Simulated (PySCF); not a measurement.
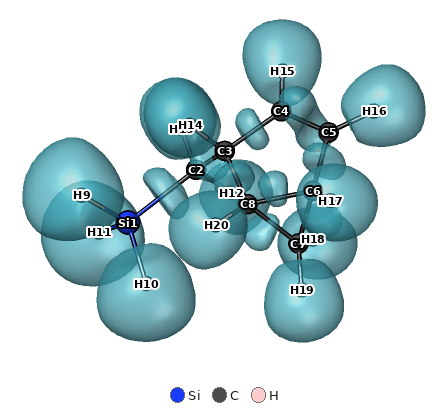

C$_{7}$H$_{12}$Si. Isosurface of the electron localisation function at 0.8 (cyan), seen at a tilt. Core shells and regions of very low density are left out.

Geometry: PBE0-D3(BJ)/def2-SVP.

The calculation used wB97X-D/def2-SVPD, SCF density, gas phase in PySCF 2.14.0.

```xyz
20

Si    2.4000   -0.2208    0.9508
C     1.0628    1.0457    0.5410
C     0.2237    0.7033   -0.6973
C    -0.8907    1.6885   -0.9741
C    -2.0731    1.0869   -1.1539
C    -1.9673   -0.3856   -0.9621
C    -1.5686   -0.8145    0.4282
C    -0.5158   -0.6326   -0.6237
H     3.2642   -0.4631   -0.2483
H     1.8046   -1.5273    1.3675
H     3.2645    0.2791    2.0647
H     0.4084    1.1521    1.4234
H     1.5513    2.0263    0.4064
H     0.9056    0.6804   -1.5692
H    -0.7225    2.7683   -0.9942
H    -3.0139    1.5967   -1.3748
H    -2.5490   -1.0699   -1.5858
H    -1.6606   -0.0747    1.2291
H    -1.7910   -1.8420    0.7279
H    -0.0073   -1.5280   -0.9896
```

Question: Identify the bonds, lone pairs and shells in this picture.

Answer: At this value the surface marks out eight regions between bonded C–C atoms (shared pairs), one region between bonded C–Si atoms (shared pairs) and twelve regions around hydrogen nuclei.

Values along some short contacts:
C–C (1.34 Å): the ELF peaks at about 0.95 between the atoms: a short, multiple covalent bond. C–Si (1.89 Å): the ELF peaks at about 0.95 between the atoms, as expected for a shared electron pair.

The TDDFT wB97X-D/def2-SVPD run behind this (20 atoms in its input) took 3.3 min of wall time on one thread (processor not recorded).
